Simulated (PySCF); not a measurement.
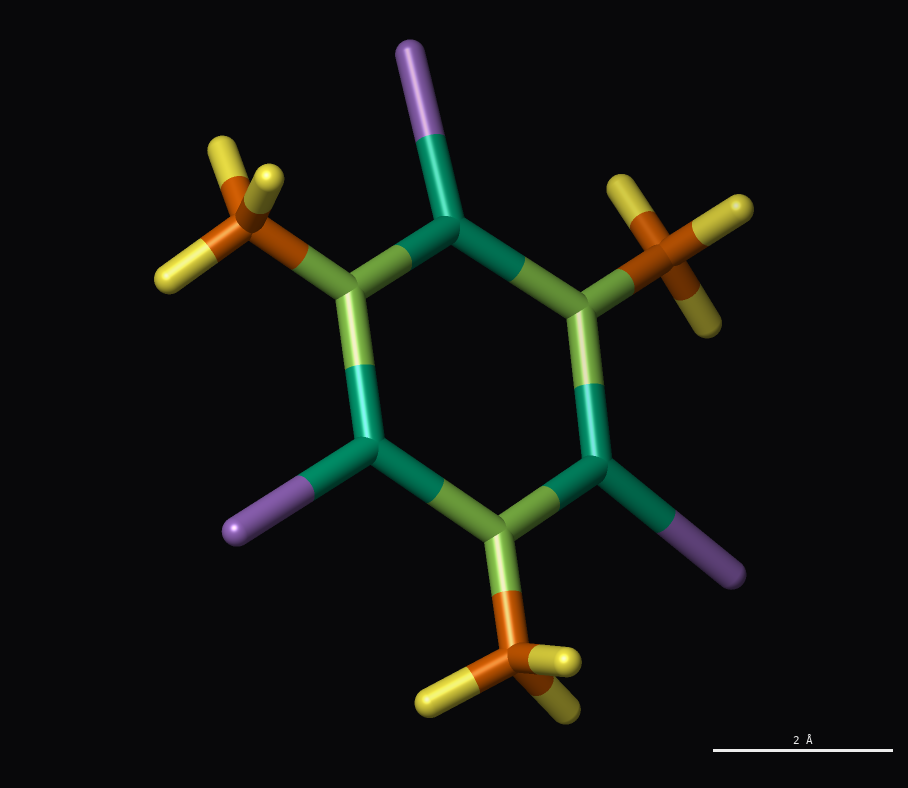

Stick drawing of a structure. Colours: gallium teal, chlorine purple, nitrogen green, carbon orange, hydrogen yellow.

The computed structure is the end point of a PBE0-D3(BJ)/def2-SVP optimisation. No frequency run is at hand to confirm it as a minimum.

Description:

It has 21 atoms: 3 carbon, 9 hydrogen, 3 chlorine, 3 gallium and 3 nitrogen (C3H9Cl3Ga3N3). Coordination: 3 Ga trigonal planar; 3 N trigonal planar; 3 C tetrahedral.

The PBE0-D3(BJ)/def2-SVP geometry optimisation behind this (21 atoms in its input) took 6.5 min of wall time on 2 threads of AMD EPYC 9R45, with a peak memory of 2.9 GiB. The host was shared with other jobs.
